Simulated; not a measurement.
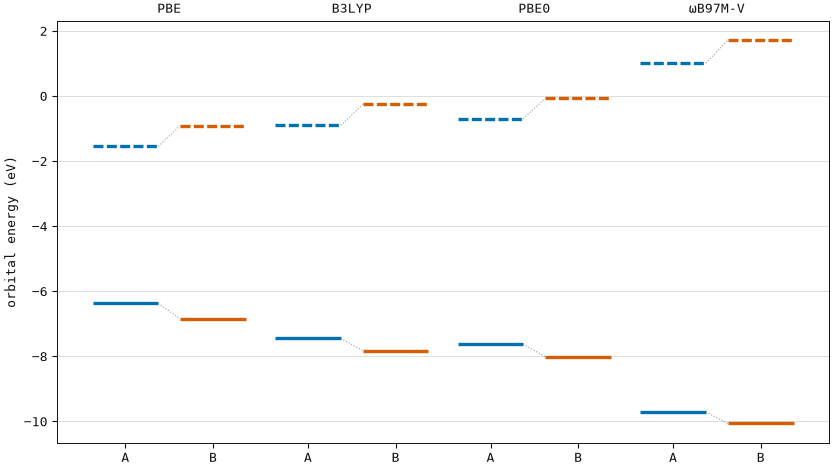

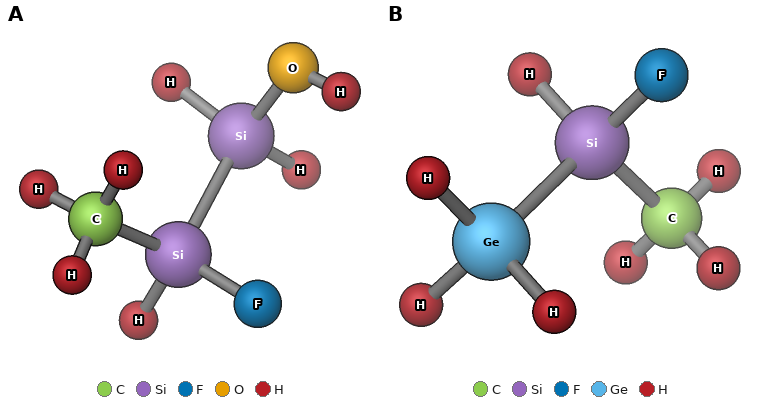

One change: A, CH₇FOSi₂ (SMILES C[Si@H](F)[SiH2]O), becomes B, CH₇FGeSi (SMILES C[Si@H](F)[GeH3]). SiH₃O (bound through Si) on Si is replaced by GeH₃. HOMO (solid) and LUMO (dashed) computed in def2-TZVPP at PBE0-D4/def2-TZVP geometries, both minima by their frequencies, gas phase. Empty levels above zero depend strongly on the basis.

**What does the change do to HOMO and LUMO?**

PBE: the HOMO falls by 0.47 eV, the LUMO rises by 0.63 eV, and the separation goes from 4.82 to 5.93 eV. B3LYP: the HOMO falls by 0.37 eV, the LUMO rises by 0.64 eV, and the separation goes from 6.55 to 7.56 eV. PBE0: the HOMO falls by 0.38 eV, the LUMO rises by 0.63 eV, and the separation goes from 6.94 to 7.94 eV. ωB97M-V: the HOMO falls by 0.36 eV, the LUMO rises by 0.70 eV, and the separation goes from 10.72 to 11.78 eV.

**Do the functionals agree on the effect?**

They agree on the direction for both levels; the HOMO shift lies between −0.47 and −0.36 eV and the LUMO shift between 0.63 and 0.70 eV, while the separations themselves differ by up to 5.9 eV between functionals.

Caveats: one conformer of each flexible molecule.
